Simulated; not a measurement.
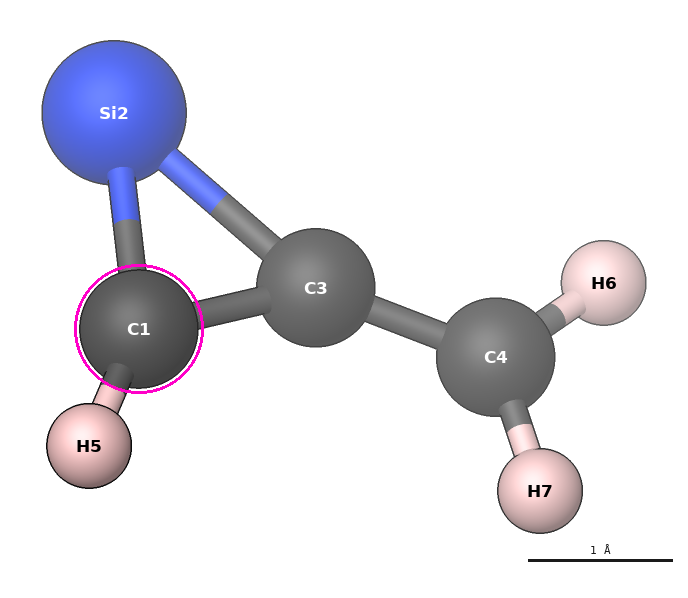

Orthographic view. Depth is shown by fading: the farther an atom, the more it takes the colour of the background. State: charge −1, singlet. The computed structure is the end point of a PBE0-D4/def2-TZVPD optimisation. No frequency run is at hand to confirm it as a minimum.

Q: Name the neighbours of the circled atom.

A: The circled atom is C1; it is bonded to Si2, C3, H5.

Q: Which atom is farthest from the viewer?

A: H6, 0.9 Å behind the mean position.

Q: Which atom is nearest the viewer?

A: H5, 1.1 Å in front of the mean position.

Q: What is the shortest path along bonds from the circled atom to H6?

A: C1–C3–C4–H6, 3 bonds; through space the two are 3.52 Å apart.

Run time: the PBE0-D4/def2-TZVPD run behind this (7 atoms in its input) took 15 s on 2 threads of Intel Xeon 6975P-C. The host was shared, and the program was a development build.
